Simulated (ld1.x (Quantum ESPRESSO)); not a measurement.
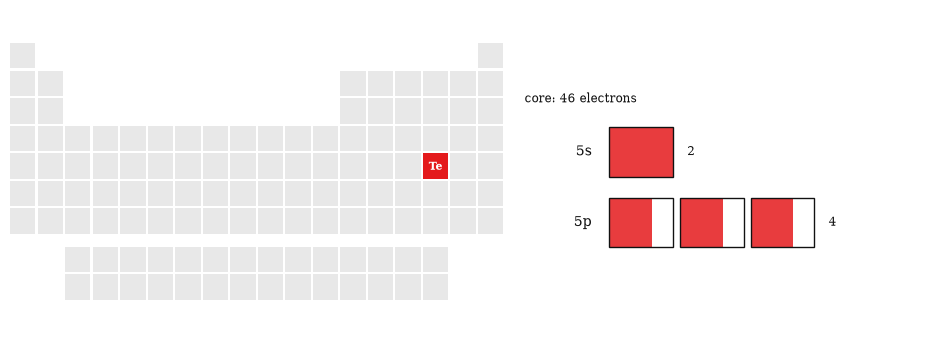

Left, the place of tellurium in the periodic table; right, the valence shells of the reference configuration: a box for each of the 2l + 1 orbitals, shaded by the share of the shell that is filled, with the electron count at the right.

Pseudopotential generation for Te (part 1 of 2)

Tellurium (Te, Z = 52), core [Kr] 4d10, reference valence 5s2 5p4, valence charge 6. Computed at this level: ultrasoft potential, PBE, fully relativistic, made with ld1.x (Quantum ESPRESSO) 7.5.

## Input
```
 &input
   title='Te', zed=52., rel=2, dft='PBE', iswitch=3,
   config='[Kr] 4d10 5s2 5p4', rel_dist='average',
   nld=3, rlderiv=2.65, eminld=-3.0, emaxld=5.0, deld=0.02
 /
 &inputp
   pseudotype=3, tm=.true., lloc=-1, rcloc=1.70,
   nlcc=.true., new_core_ps=.true., rcore=1.15,
   which_augfun='PSQ', rmatch_augfun_nc=.true.,
   file_pseudopw='Te.UPF', file_wfcaegen='ae.wfc', file_wfcncgen='nc.wfc', file_beta='beta', file_chi='chi', file_wfcusgen='us.wfc'
 /
4
5S  1  0   2.00   0.00  1.65  1.95  0.0
5S  1  0   0.00  -0.10  1.65  1.95  0.0
5P  2  1   4.00   0.00  2.15  2.45  0.0
5P  2  1   0.00   0.05  2.15  2.45  0.0
 &test
   configts(1)='5s2 5p4'
 /
```

## Input of the test run
```
 &input
   title='Te', zed=52., rel=2, dft='PBE', iswitch=2,
   config='[Kr] 4d10 5s2 5p4', rel_dist='average'
 /
 &test
   file_pseudo='Te.UPF', nconf=8,
   configts(1)='5s2 5p4',
   configts(2)='5s2 5p3',
   configts(3)='5s2 5p2',
   configts(4)='5s2 5p1',
   configts(5)='5s1 5p5',
   configts(6)='5s1 5p4',
   configts(7)='5s2 5p4.3',
   configts(8)='5s2 5p0'
 /
```

Command:
```bash
ld1.x < Te.in > Te.out
```

## The program's output
```
     Program LD1 v.7.5
     --------------------------- All-electron run ----------------------------

     Te
     dirac relativistic calculation

     atomic number is 52.00
     dft =PBE   lsd =0 sic =0 latt =0  beta=0.20 tr2=1.0E-14
     Exchange-correlation= PBE
                           (   1   4   3   4   0   0   0)
     mesh =1245 r(mesh) =  99.36066 a.u. xmin = -7.00 dx = 0.01250
     1 Ry =  13.60569312 eV, c = 137.03599908

     n l j   nl                  e(Ry)          e(Ha)          e(eV)
     Spin orbit split results
     1 0 0.5 1S 1( 2.00)     -2323.0618     -1161.5309    -31606.8664
     2 0 0.5 2S 1( 2.00)      -356.1227      -178.0613     -4845.2962
     2 1 0.5 2P 1( 2.00)      -333.6469      -166.8234     -4539.4967
     2 1 1.5 2P 1( 4.00)      -313.4722      -156.7361     -4265.0063
     3 0 0.5 3S 1( 2.00)       -70.8722       -35.4361      -964.2652
     3 1 0.5 3P 1( 2.00)       -61.6341       -30.8171      -838.5752
     3 1 1.5 3P 1( 4.00)       -57.8740       -28.9370      -787.4155
     4 0 0.5 4S 1( 2.00)       -12.0709        -6.0355      -164.2330
     4 1 0.5 4P 1( 2.00)        -8.8968        -4.4484      -121.0473
     4 1 1.5 4P 1( 4.00)        -8.1831        -4.0916      -111.3370
     3 2 1.5 3D 1( 4.00)       -41.5855       -20.7928      -565.7998
     3 2 2.5 3D 1( 6.00)       -40.7993       -20.3996      -555.1027
     4 2 1.5 4D 1( 4.00)        -3.1226        -1.5613       -42.4857
     4 2 2.5 4D 1( 6.00)        -3.0148        -1.5074       -41.0190
     5 0 0.5 5S 1( 2.00)        -1.1092        -0.5546       -15.0918
     5 1 0.5 5P 1( 1.33)        -0.4777        -0.2389        -6.4996
     5 1 1.5 5P 1( 2.67)        -0.4195        -0.2097        -5.7074
     Averaged results
     1 0     1S 1( 2.00)     -2323.0618     -1161.5309    -31606.8664
     2 0     2S 1( 2.00)      -356.1227      -178.0613     -4845.2962
     2 1     2P 1( 6.00)      -320.1971      -160.0985     -4356.5031
     3 0     3S 1( 2.00)       -70.8722       -35.4361      -964.2652
     3 1     3P 1( 6.00)       -59.1274       -29.5637      -804.4688
     4 0     4S 1( 2.00)       -12.0709        -6.0355      -164.2330
     4 1     4P 1( 6.00)        -8.4210        -4.2105      -114.5737
     3 2     3D 1(10.00)       -41.1138       -20.5569      -559.3815
     4 2     4D 1(10.00)        -3.0580        -1.5290       -41.6057
     5 0     5S 1( 2.00)        -1.1092        -0.5546       -15.0918
     5 1     5P 1( 4.00)        -0.4389        -0.2194        -5.9715

     final scf error:  5.0E-15 reached in  25 iterations

     Etot =  -13593.613437 Ry,   -6796.806718 Ha, -184950.532854 eV

     Ekin =   14376.615553 Ry,    7188.307777 Ha,  195603.819362 eV
     Encl =  -33022.777644 Ry,  -16511.388822 Ha, -449297.778691 eV
     Eh   =    5404.670134 Ry,    2702.335067 Ha,   73534.283281 eV
     Exc  =    -352.121480 Ry,    -176.060740 Ha,   -4790.856806 eV

     normalization and overlap integrals

     s(1S/1S) =  1.000000  <r> =   0.0278  <r2> =    0.0010  r(max) =   0.0178
     s(2S/2S) =  1.000000  <r> =   0.1194  <r2> =    0.0169  r(max) =   0.1014
     s(2P/2P) =  1.000000  <r> =   0.1008  <r2> =    0.0125  r(max) =   0.0780
     s(2P/2P) =  1.000000  <r> =   0.1064  <r2> =    0.0138  r(max) =   0.0830
     s(3S/3S) =  1.000000  <r> =   0.3218  <r2> =    0.1185  r(max) =   0.2934
     s(3P/3P) =  1.000000  <r> =   0.3122  <r2> =    0.1133  r(max) =   0.2791
     s(3P/3P) =  1.000000  <r> =   0.3236  <r2> =    0.1215  r(max) =   0.2897
     s(4S/4S) =  1.000000  <r> =   0.7647  <r2> =    0.6611  r(max) =   0.7038
     s(4P/4P) =  1.000000  <r> =   0.8016  <r2> =    0.7331  r(max) =   0.7216
     s(4P/4P) =  1.000000  <r> =   0.8303  <r2> =    0.7863  r(max) =   0.7492
     s(3D/3D) =  1.000000  <r> =   0.2947  <r2> =    0.1030  r(max) =   0.2372
     s(3D/3D) =  1.000000  <r> =   0.2983  <r2> =    0.1054  r(max) =   0.2402
     s(4D/4D) =  1.000000  <r> =   0.9649  <r2> =    1.0949  r(max) =   0.8076
     s(4D/4D) =  1.000000  <r> =   0.9771  <r2> =    1.1233  r(max) =   0.8177
     s(5S/5S) =  1.000000  <r> =   2.0865  <r2> =    4.9474  r(max) =   1.7972
     s(5P/5P) =  1.000000  <r> =   2.5836  <r2> =    7.7419  r(max) =   2.1144
     s(5P/5P) =  1.000000  <r> =   2.7154  <r2> =    8.5667  r(max) =   2.1952

     ------------------------ End of All-electron run ------------------------

     --------------------- Generating US pseudopotential ---------------------

      Generating local potential from pseudized AE potential:
      Matching radius rcloc =   1.7000

      Local pseudo, rcloc= 1.688 Estimated cut-off energy=     8.73 Ry

      Computing core charge for nlcc:

       r > 1.16 : true rho core
      Core charge pseudized with two Bessel functions
      Integrated core pseudo-charge :  24.43

     Fully relativistic calculation: |psi|^2

     Wfc 5S LC norm =  0.99990029 SC norm =  0.00009799 missing  0.00000171

     Wfc 5P LC norm =  0.99993584 SC norm =  0.00006386 missing  0.00000030

     Wfc 5P LC norm =  0.99994200 SC norm =  0.00005379 missing  0.00000421
      Wfc-us  5S rcutus= 1.962  Estimated cut-off energy=    11.98 Ry
      Wfc-us  5S rcutus= 1.962  Estimated cut-off energy=    13.77 Ry
      Wfc-us  5P rcutus= 2.457  Estimated cut-off energy=    12.80 Ry
      Wfc-us  5P rcutus= 2.457  Estimated cut-off energy=    12.68 Ry
      Wfc-us  5P rcutus= 2.457  Estimated cut-off energy=    14.04 Ry
      Wfc-us  5P rcutus= 2.457  Estimated cut-off energy=    13.66 Ry

     Q pseudized with Bessel functions
     Expected ecutrho=      73.3933 due to l1=  0   l2=  1

     ------------------- End of pseudopotential generation -------------------

     --------------------------- All-electron run ----------------------------

     Te
     dirac relativistic calculation

     atomic number is 52.00
     dft =PBE   lsd =0 sic =0 latt =0  beta=0.20 tr2=1.0E-14
     Exchange-correlation= PBE
                           (   1   4   3   4   0   0   0)
     mesh =1245 r(mesh) =  99.36066 a.u. xmin = -7.00 dx = 0.01250
     1 Ry =  13.60569312 eV, c = 137.03599908

     n l j   nl                  e(Ry)          e(Ha)          e(eV)
     Spin orbit split results
     1 0 0.5 1S 1( 2.00)     -2323.0618     -1161.5309    -31606.8664
     2 0 0.5 2S 1( 2.00)      -356.1227      -178.0613     -4845.2962
     2 1 0.5 2P 1( 2.00)      -333.6469      -166.8234     -4539.4967
     2 1 1.5 2P 1( 4.00)      -313.4722      -156.7361     -4265.0063
     3 0 0.5 3S 1( 2.00)       -70.8722       -35.4361      -964.2652
     3 1 0.5 3P 1( 2.00)       -61.6341       -30.8171      -838.5752
     3 1 1.5 3P 1( 4.00)       -57.8740       -28.9370      -787.4155
     4 0 0.5 4S 1( 2.00)       -12.0709        -6.0355      -164.2330
     4 1 0.5 4P 1( 2.00)        -8.8968        -4.4484      -121.0473
     4 1 1.5 4P 1( 4.00)        -8.1831        -4.0916      -111.3370
     3 2 1.5 3D 1( 4.00)       -41.5855       -20.7928      -565.7998
     3 2 2.5 3D 1( 6.00)       -40.7993       -20.3996      -555.1027
     4 2 1.5 4D 1( 4.00)        -3.1226        -1.5613       -42.4857
     4 2 2.5 4D 1( 6.00)        -3.0148        -1.5074       -41.0190
     5 0 0.5 5S 1( 2.00)        -1.1092        -0.5546       -15.0918
     5 1 0.5 5P 1( 1.33)        -0.4777        -0.2389        -6.4996
     5 1 1.5 5P 1( 2.67)        -0.4195        -0.2097        -5.7074
     Averaged results
     1 0     1S 1( 2.00)     -2323.0618     -1161.5309    -31606.8664
     2 0     2S 1( 2.00)      -356.1227      -178.0613     -4845.2962
     2 1     2P 1( 6.00)      -320.1971      -160.0985     -4356.5031
     3 0     3S 1( 2.00)       -70.8722       -35.4361      -964.2652
     3 1     3P 1( 6.00)       -59.1274       -29.5637      -804.4688
     4 0     4S 1( 2.00)       -12.0709        -6.0355      -164.2330
     4 1     4P 1( 6.00)        -8.4210        -4.2105      -114.5737
     3 2     3D 1(10.00)       -41.1138       -20.5569      -559.3815
     4 2     4D 1(10.00)        -3.0580        -1.5290       -41.6057
     5 0     5S 1( 2.00)        -1.1092        -0.5546       -15.0918
     5 1     5P 1( 4.00)        -0.4389        -0.2194        -5.9715

     final scf error:  5.0E-15 reached in  25 iterations

     Etot =  -13593.613437 Ry,   -6796.806718 Ha, -184950.532854 eV

     Ekin =   14376.615553 Ry,    7188.307777 Ha,  195603.819362 eV
     Encl =  -33022.777644 Ry,  -16511.388822 Ha, -449297.778691 eV
     Eh   =    5404.670134 Ry,    2702.335067 Ha,   73534.283281 eV
     Exc  =    -352.121480 Ry,    -176.060740 Ha,   -4790.856806 eV

     normalization and overlap integrals

     s(1S/1S) =  1.000000  <r> =   0.0278  <r2> =    0.0010  r(max) =   0.0178
     s(2S/2S) =  1.000000  <r> =   0.1194  <r2> =    0.0169  r(max) =   0.1014
     s(2P/2P) =  1.000000  <r> =   0.1008  <r2> =    0.0125  r(max) =   0.0780
     s(2P/2P) =  1.000000  <r> =   0.1064  <r2> =    0.0138  r(max) =   0.0830
     s(3S/3S) =  1.000000  <r> =   0.3218  <r2> =    0.1185  r(max) =   0.2934
     s(3P/3P) =  1.000000  <r> =   0.3122  <r2> =    0.1133  r(max) =   0.2791
     s(3P/3P) =  1.000000  <r> =   0.3236  <r2> =    0.1215  r(max) =   0.2897
     s(4S/4S) =  1.000000  <r> =   0.7647  <r2> =    0.6611  r(max) =   0.7038
     s(4P/4P) =  1.000000  <r> =   0.8016  <r2> =    0.7331  r(max) =   0.7216
     s(4P/4P) =  1.000000  <r> =   0.8303  <r2> =    0.7863  r(max) =   0.7492
     s(3D/3D) =  1.000000  <r> =   0.2947  <r2> =    0.1030  r(max) =   0.2372
     s(3D/3D) =  1.000000  <r> =   0.2983  <r2> =    0.1054  r(max) =   0.2402
     s(4D/4D) =  1.000000  <r> =   0.9649  <r2> =    1.0949  r(max) =   0.8076
     s(4D/4D) =  1.000000  <r> =   0.9771  <r2> =    1.1233  r(max) =   0.8177
     s(5S/5S) =  1.000000  <r> =   2.0865  <r2> =    4.9474  r(max) =   1.7972
     s(5P/5P) =  1.000000  <r> =   2.5836  <r2> =    7.7419  r(max) =   2.1144
     s(5P/5P) =  1.000000  <r> =   2.7154  <r2> =    8.5667  r(max) =   2.1952

     ------------------------ End of All-electron run ------------------------

     Computing logarithmic derivative in   2.66453
     Computing logarithmic derivative in   2.66453
     Computing the partial wave expansion
     R is outside the sphere for l=    0 j= 0.50
     R is outside the sphere for l=    0 j= 0.50
     R is outside the sphere for l=    1 j= 0.50
     R is outside the sphere for l=    1 j= 0.50
     R is outside the sphere for l=    1 j= 1.50
     R is outside the sphere for l=    1 j= 1.50

     ---------------------- Testing the pseudopotential ----------------------

     Te
     dirac relativistic calculation

     atomic number is 52.00   valence charge is  6.00
     dft =PBE   lsd =0 sic =0 latt =0  beta=0.20 tr2=1.0E-14
     mesh =1245 r(mesh) =  99.36066 xmin = -7.00 dx = 0.01250

     n l  j  nl             e AE (Ry)       e PS (Ry)    De AE-PS (Ry)
     1 0 0.5 5S   1( 2.00)       -1.10923       -1.10923        0.00000
     2 1 0.5 5P   1( 1.33)       -0.47771       -0.47771        0.00000
     2 1 1.5 5P   1( 2.67)       -0.41949       -0.41949        0.00000

     eps = 2.8E-15  iter =  3

     Etot =  -13593.613437 Ry,   -6796.806718 Ha, -184950.532854 eV
     Etotps =   -76.527125 Ry,     -38.263562 Ha,   -1041.204577 eV

     Ekin =       5.295265 Ry,       2.647632 Ha,      72.045746 eV
     Encl =     -34.286178 Ry,     -17.143089 Ha,    -466.487221 eV
     Ehrt =      13.156027 Ry,       6.578013 Ha,     178.996866 eV
     Ecxc =     -64.767587 Ry,     -32.383793 Ha,    -881.207906 eV
     (Ecc =     -60.129402 Ry,     -30.064701 Ha,    -818.102196 eV)
     Epseu=       4.075348 Ry,       2.037674 Ha,      55.447939 eV

     ---------------------- End of pseudopotential test ----------------------
```

## Output of the test run (extracts)
```
     ---------------------- Testing the pseudopotential ----------------------

     Te
     dirac relativistic calculation

     atomic number is 52.00   valence charge is  6.00
     dft =PBE   lsd =0 sic =0 latt =0  beta=0.20 tr2=1.0E-14
     mesh =1245 r(mesh) =  99.36066 xmin = -7.00 dx = 0.01250

     n l  j  nl             e AE (Ry)       e PS (Ry)    De AE-PS (Ry)
     1 0 0.5 5S   1( 2.00)       -1.10923       -1.10923        0.00000
     2 1 0.5 5P   1( 1.33)       -0.47771       -0.47771        0.00000
     2 1 1.5 5P   1( 2.67)       -0.41949       -0.41949        0.00000

     eps = 2.8E-15  iter =  3

     Etot =  -13593.613437 Ry,   -6796.806718 Ha, -184950.532854 eV
     Etotps =   -76.527125 Ry,     -38.263562 Ha,   -1041.204577 eV

     Ekin =       5.295265 Ry,       2.647632 Ha,      72.045746 eV
     Encl =     -34.286178 Ry,     -17.143089 Ha,    -466.487221 eV
     Ehrt =      13.156027 Ry,       6.578013 Ha,     178.996866 eV
     Ecxc =     -64.767587 Ry,     -32.383793 Ha,    -881.207906 eV
     (Ecc =     -60.129402 Ry,     -30.064701 Ha,    -818.102196 eV)
     Epseu=       4.075348 Ry,       2.037674 Ha,      55.447939 eV

     ---------------------- End of pseudopotential test ----------------------

     ---------------------- Testing the pseudopotential ----------------------

     Te
     dirac relativistic calculation

     atomic number is 52.00   valence charge is  6.00
     dft =PBE   lsd =0 sic =0 latt =0  beta=0.20 tr2=1.0E-14
     mesh =1245 r(mesh) =  99.36066 xmin = -7.00 dx = 0.01250

     n l  j  nl             e AE (Ry)       e PS (Ry)    De AE-PS (Ry)
     1 0 0.5 5S   1( 2.00)       -1.72172       -1.72370        0.00197
     2 1 0.5 5P   1( 1.00)       -1.05245       -1.05341        0.00096
     2 1 1.5 5P   1( 2.00)       -0.98428       -0.98514        0.00086

     eps = 7.9E-15  iter = 10

     Etot =  -13592.896870 Ry,   -6796.448435 Ha, -184940.783466 eV
     Etotps =   -75.810224 Ry,     -37.905112 Ha,   -1031.450644 eV
     dEtot_ae =       0.716567 Ry
     dEtot_ps =       0.716901 Ry,   Delta E=      -0.000334 Ry

     Ekin =       4.859808 Ry,       2.429904 Ha,      66.121060 eV
     Encl =     -30.219343 Ry,     -15.109672 Ha,    -411.155108 eV
     Ehrt =       9.790394 Ry,       4.895197 Ha,     133.205097 eV
     Ecxc =     -64.224218 Ry,     -32.112109 Ha,    -873.815003 eV
     (Ecc =     -60.129402 Ry,     -30.064701 Ha,    -818.102196 eV)
     Epseu=       3.983135 Ry,       1.991567 Ha,      54.193309 eV

     ---------------------- End of pseudopotential test ----------------------

     ---------------------- Testing the pseudopotential ----------------------

     Te
     dirac relativistic calculation

     atomic number is 52.00   valence charge is  6.00
     dft =PBE   lsd =0 sic =0 latt =0  beta=0.20 tr2=1.0E-14
     mesh =1245 r(mesh) =  99.36066 xmin = -7.00 dx = 0.01250

     n l  j  nl             e AE (Ry)       e PS (Ry)    De AE-PS (Ry)
     1 0 0.5 5S   1( 2.00)       -2.40320       -2.40961        0.00641  !
     2 1 0.5 5P   1( 0.67)       -1.69330       -1.69705        0.00375
     2 1 1.5 5P   1( 1.33)       -1.61459       -1.61804        0.00345

     eps = 3.9E-15  iter =  9

     Etot =  -13591.577656 Ry,   -6795.788828 Ha, -184922.834651 eV
     Etotps =   -74.488970 Ry,     -37.244485 Ha,   -1013.474072 eV
     dEtot_ae =       2.035780 Ry
     dEtot_ps =       2.038155 Ry,   Delta E=      -0.002374 Ry

     Ekin =       4.136200 Ry,       2.068100 Ha,      56.275862 eV
     Encl =     -25.520914 Ry,     -12.760457 Ha,    -347.229731 eV
     Ehrt =       6.670304 Ry,       3.335152 Ha,      90.754108 eV
     Ecxc =     -63.595173 Ry,     -31.797586 Ha,    -865.256407 eV
     (Ecc =     -60.129402 Ry,     -30.064701 Ha,    -818.102196 eV)
     Epseu=       3.820614 Ry,       1.910307 Ha,      51.982096 eV

     ---------------------- End of pseudopotential test ----------------------

     ---------------------- Testing the pseudopotential ----------------------

     Te
     dirac relativistic calculation

     atomic number is 52.00   valence charge is  6.00
     dft =PBE   lsd =0 sic =0 latt =0  beta=0.20 tr2=1.0E-14
     mesh =1245 r(mesh) =  99.36066 xmin = -7.00 dx = 0.01250

     n l  j  nl             e AE (Ry)       e PS (Ry)    De AE-PS (Ry)
     1 0 0.5 5S   1( 2.00)       -3.13662       -3.15068        0.01406  !
     2 1 0.5 5P   1( 0.33)       -2.38471       -2.39395        0.00924  !
     2 1 1.5 5P   1( 0.67)       -2.29488       -2.30354        0.00866  !

     eps = 4.5E-15  iter =  7

     Etot =  -13589.598543 Ry,   -6794.799272 Ha, -184895.907444 eV
     Etotps =   -72.503906 Ry,     -36.251953 Ha,    -986.465898 eV
     dEtot_ae =       4.014894 Ry
     dEtot_ps =       4.023219 Ry,   Delta E=      -0.008325 Ry

     Ekin =       3.108954 Ry,       1.554477 Ha,      42.299472 eV
     Encl =     -20.302408 Ry,     -10.151204 Ha,    -276.228339 eV
     Ehrt =       4.000809 Ry,       2.000405 Ha,      54.433784 eV
     Ecxc =     -62.911704 Ry,     -31.455852 Ha,    -855.957335 eV
     (Ecc =     -60.129402 Ry,     -30.064701 Ha,    -818.102196 eV)
     Epseu=       3.600443 Ry,       1.800221 Ha,      48.986521 eV

     ---------------------- End of pseudopotential test ----------------------

     ---------------------- Testing the pseudopotential ----------------------

     Te
     dirac relativistic calculation

     atomic number is 52.00   valence charge is  6.00
     dft =PBE   lsd =0 sic =0 latt =0  beta=0.20 tr2=1.0E-14
     mesh =1245 r(mesh) =  99.36066 xmin = -7.00 dx = 0.01250

     n l  j  nl             e AE (Ry)       e PS (Ry)    De AE-PS (Ry)
     1 0 0.5 5S   1( 1.00)       -1.16413       -1.16876        0.00463
     2 1 0.5 5P   1( 1.67)       -0.52009       -0.52100        0.00091
     2 1 1.5 5P   1( 3.33)       -0.45896       -0.45992        0.00096

     eps = 4.1E-15  iter =  9

     Etot =  -13592.935786 Ry,   -6796.467893 Ha, -184941.312942 eV
     Etotps =   -75.847663 Ry,     -37.923832 Ha,   -1031.960030 eV
     dEtot_ae =       0.677651 Ry
     dEtot_ps =       0.679462 Ry,   Delta E=      -0.001811 Ry

     Ekin =       5.927511 Ry,       2.963755 Ha,      80.647889 eV
     Encl =     -33.350233 Ry,     -16.675117 Ha,    -453.753038 eV
     Ehrt =      12.884428 Ry,       6.442214 Ha,     175.301577 eV
     Ecxc =     -64.560602 Ry,     -32.280301 Ha,    -878.391740 eV
     (Ecc =     -60.129402 Ry,     -30.064701 Ha,    -818.102196 eV)
     Epseu=       3.251233 Ry,       1.625617 Ha,      44.235282 eV

     ---------------------- End of pseudopotential test ----------------------

     ---------------------- Testing the pseudopotential ----------------------

     Te
     dirac relativistic calculation

     atomic number is 52.00   valence charge is  6.00
     dft =PBE   lsd =0 sic =0 latt =0  beta=0.20 tr2=1.0E-14
     mesh =1245 r(mesh) =  99.36066 xmin = -7.00 dx = 0.01250

     n l  j  nl             e AE (Ry)       e PS (Ry)    De AE-PS (Ry)
     1 0 0.5 5S   1( 1.00)       -1.77886       -1.78678        0.00791  !
     2 1 0.5 5P   1( 1.33)       -1.09925       -1.10189        0.00264
     2 1 1.5 5P   1( 2.67)       -1.02865       -1.03126        0.00261

     eps = 6.4E-15  iter = 10

     Etot =  -13592.176112 Ry,   -6796.088056 Ha, -184930.977051 eV
     Etotps =   -75.086325 Ry,     -37.543162 Ha,   -1021.601493 eV
     dEtot_ae =       1.437325 Ry
     dEtot_ps =       1.440800 Ry,   Delta E=      -0.003475 Ry

     Ekin =       5.526847 Ry,       2.763423 Ha,      75.196580 eV
     Encl =     -29.247239 Ry,     -14.623619 Ha,    -397.928955 eV
     Ehrt =       9.534935 Ry,       4.767467 Ha,     129.729394 eV
     Ecxc =     -64.000588 Ry,     -32.000294 Ha,    -870.772363 eV
     (Ecc =     -60.129402 Ry,     -30.064701 Ha,    -818.102196 eV)
     Epseu=       3.099721 Ry,       1.549860 Ha,      42.173851 eV

     ---------------------- End of pseudopotential test ----------------------
```

(Continued in part 2.) Outcome of the run: generated, with a ghost state.

Run time: the calculation behind this took 2.4 s (wall time) on one thread (processor not recorded).
